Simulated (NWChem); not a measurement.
**Run report: CuHS, single-point calculation**

- system: CuHS, SMILES [SH][Cu]
- method: PBE/6-31G*, RKS, dispersion D3(0) (NWChem 7.3.0)

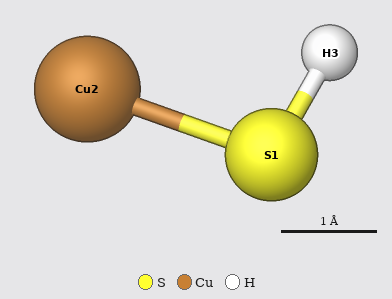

The input geometry (ball-and-stick view, seen at a tilt; atoms are numbered from 1 in the order of the input). Sticks mark near contacts. Bond lengths as drawn: Cu–S 2.12 Å and H–S 1.35 Å.

### Input
```
start cuhs
title "CuHS"
memory stack 880 mb heap 220 mb global 1100 mb

geometry units angstroms noautosym nocenter noautoz
   S       -0.508300       0.592100      -0.225870
   Cu       1.313100       0.098100       0.734030
   H       -0.804800      -0.690200      -0.508170
end

basis spherical bse
   * library 6-31G*
end

dft
   xc xpbe96 cpbe96
   disp vdw 3
   grid fine
   convergence energy 1e-08
   maxiter 100
   mulliken
   print low
end

task dft energy
```

Launched with:
```bash
nwchem cuhs.nw > cuhs.out
```

### Log
```
Northwest Computational Chemistry Package (NWChem) 7.3.0
             --------------------------------------------------------

           Job information
           ---------------

    nwchem branch   = 7.3.0
    use scalapack   = T
    input           = cuhs.nw
    prefix          = cuhs.
    data base       = ./cuhs.db
    status          = startup
    nproc           =        1

           Memory information
           ------------------

    heap     =     28835838 doubles =      220.0 Mbytes
    stack    =    115343355 doubles =      880.0 Mbytes
    global   =    144179200 doubles =     1100.0 Mbytes (distinct from heap & stack)
    total    =    288358393 doubles =     2200.0 Mbytes
    verify   = yes
    hardfail = no

           Directory information
           ---------------------

  0 permanent = .
  0 scratch   = .

                                NWChem Input Module
                                -------------------

                                       CuHS
                                       ----

 Scaling coordinates for geometry "geometry" by  1.889725989
 (inverse scale =  0.529177249)

                             Geometry "geometry" -> ""
                             -------------------------

 Output coordinates in angstroms (scale by  1.889725989 to convert to a.u.)

  No.       Tag          Charge          X              Y              Z
 ---- ---------------- ---------- -------------- -------------- --------------
    1 S                   16.0000    -0.50830000     0.59210000    -0.22587000
    2 Cu                  29.0000     1.31310000     0.09810000     0.73403000
    3 H                    1.0000    -0.80480000    -0.69020000    -0.50817000

      Atomic Mass
      -----------

      S                 31.972070
      Cu                62.929800
      H                  1.007825

 Effective nuclear repulsion energy (a.u.)     128.2088836527

            Nuclear Dipole moment (a.u.)
            ----------------------------
        X                 Y               Z
 ---------------- ---------------- ----------------
    55.0709616770    21.9743007130    32.4367308543

            XYZ format geometry
            -------------------
     3
 geometry
 S                    -0.50830000     0.59210000    -0.22587000
 Cu                    1.31310000     0.09810000     0.73403000
 H                    -0.80480000    -0.69020000    -0.50817000

 ==============================================================================
                                internuclear distances
 ------------------------------------------------------------------------------
       center one      |      center two      | atomic units |  angstroms
 ------------------------------------------------------------------------------
    2 Cu               |   1 S                |     4.00111  |     2.11730
    3 H                |   1 S                |     2.54370  |     1.34607
 ------------------------------------------------------------------------------
                         number of included internuclear distances:          2
 ==============================================================================

 ==============================================================================
                                 internuclear angles
 ------------------------------------------------------------------------------
        center 1       |       center 2       |       center 3       |  degrees
 ------------------------------------------------------------------------------
    2 Cu               |   1 S                |   3 H                |    93.57
 ------------------------------------------------------------------------------
                            number of included internuclear angles:          1
 ==============================================================================

 Summary of "ao basis" -> "" (spherical)
 ------------------------------------------------------------------------------
       Tag                 Description            Shells   Functions and Types
 ---------------- ------------------------------  ------  ---------------------
 *                           6-31G*                   on all atoms

  pbe96 is a nonlocal functional; adding pw91lda local functional.

                                 NWChem DFT Module
                                 -----------------

                                       CuHS

                      Basis "ao basis" -> "ao basis" (spherical)
                      -----
  [basis functions not shown]

 Summary of "ao basis" -> "ao basis" (spherical)
 ------------------------------------------------------------------------------
       Tag                 Description            Shells   Functions and Types
 ---------------- ------------------------------  ------  ---------------------
 S                           6-31G*                  8       18   4s3p1d
 Cu                          6-31G*                 12       34   5s4p2d1f
 H                           6-31G*                  2        2   2s

  Caching 1-el integrals
   Time after variat. SCF:      0.5

     ---------------------------------------------
      Total Density - Mulliken Population Analysis
     ---------------------------------------------

    Atom       Charge   Shell Charges
 -----------   ------   -------------------------------------------------------
    1 S   16    16.49   2.00  2.00  5.98  1.32  3.05  0.53  1.58  0.03
    2 Cu  29    28.77   2.00  2.00  6.00  2.00  6.00  0.49  0.12  0.21  0.01  6.70  3.25  0.00
    3 H    1     0.74   0.39  0.34
   Time prior to 1st pass:      0.5

           Memory utilization after 1st SCF pass:
           Heap Space remaining (MW):        0.00                 120
          Stack Space remaining (MW):      115.34           115342924

   convergence    iter        energy       DeltaE   RMS-Dens  Diis-err    time
 ---------------- ----- ----------------- --------- --------- ---------  ------
 d= 0,ls=0.0,diis     1  -2038.3559201604 -2.17D+03  2.33D-01  2.18D+00     1.3
 d= 0,ls=0.0,diis     2  -2007.4940917082  3.09D+01  2.26D-01  9.59D+01     2.1
 d= 0,ls=0.0,diis     3  -2038.4789829018 -3.10D+01  2.08D-02  2.30D-01     2.9
 d= 0,ls=0.0,diis     4  -2038.4562899959  2.27D-02  1.30D-02  4.20D-01     3.7
 d= 0,ls=0.0,diis     5  -2038.5288653208 -7.26D-02  2.85D-03  7.79D-03     4.6
  Resetting Diis
 d= 0,ls=0.0,diis     6  -2038.5301765141 -1.31D-03  6.96D-04  9.36D-04     5.4
 d= 0,ls=0.0,diis     7  -2038.5303111767 -1.35D-04  5.06D-04  5.57D-05     6.2
 d= 0,ls=0.0,diis     8  -2038.5302699401  4.12D-05  3.94D-04  3.75D-04     7.0
 d= 0,ls=0.0,diis     9  -2038.5303090721 -3.91D-05  2.28D-04  1.96D-04     7.9
 d= 0,ls=0.0,diis    10  -2038.5303223410 -1.33D-05  6.04D-05  1.46D-05     8.7
 d= 0,ls=0.0,diis    11  -2038.5303237705 -1.43D-06  1.01D-05  4.75D-07     9.5
 d= 0,ls=0.0,diis    12  -2038.5303238245 -5.41D-08  1.47D-06  5.04D-09    10.4
 d= 0,ls=0.0,diis    13  -2038.5303238250 -4.33D-10  3.94D-07  4.32D-10    11.2

         Total DFT energy =    -2038.530323824980
      One electron energy =    -3093.942898484497
           Coulomb energy =     1020.105793483062
    Exchange-Corr. energy =      -92.901573027716
 Nuclear repulsion energy =      128.208883652712

    Dispersion correction =       -0.000529448540

 Numeric. integr. density =       46.000000179584

     Total iterative time =     10.7s

     ---------------------------------------------
      Total Density - Mulliken Population Analysis
     ---------------------------------------------

    Atom       Charge   Shell Charges
 -----------   ------   -------------------------------------------------------
    1 S   16    16.30   2.00  2.00  5.97  1.36  3.05  0.48  1.39  0.05
    2 Cu  29    28.80   2.00  2.00  6.00  2.00  5.99  0.62  0.16  0.46  0.07  6.20  3.30  0.00
    3 H    1     0.90   0.50  0.40

     -------------------------------------------
      Total Density - Lowdin Population Analysis
     -------------------------------------------

    Atom       Charge   Shell Charges
 -----------   ------   -------------------------------------------------------
    1 S   16    16.21   2.00  1.99  5.89  1.11  2.79  0.57  1.81  0.05
    2 Cu  29    28.91   2.00  2.00  5.99  1.98  5.96  0.54  0.26  0.44  0.21  6.07  3.46  0.01
    3 H    1     0.87   0.48  0.40

 Task  times  cpu:       11.2s     wall:       11.2s
 Total times  cpu:       11.2s     wall:       11.2s
```

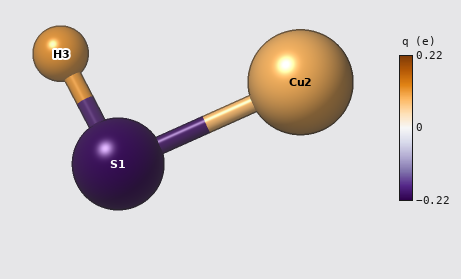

Löwdin charges, as the colour of each atom (ball-and-stick view, seen at an oblique angle; atoms are numbered from 1 in the order of the input). By element: S −0.21, Cu +0.09 and H +0.13 e.

### Results in brief

```json
{"quantity": "outcome", "value": "converged"}
{"quantity": "total energy", "value": "−2038.530324 hartree"}
{"quantity": "dispersion energy", "value": "−0.000529 hartree"}
{"quantity": "hardware", "value": "1 thread of Intel Xeon (Sapphire Rapids), 16 GiB of memory available, shared host"}
{"quantity": "wall time", "value": "12 s"}
{"quantity": "peak memory", "value": "0.11 GiB"}
```
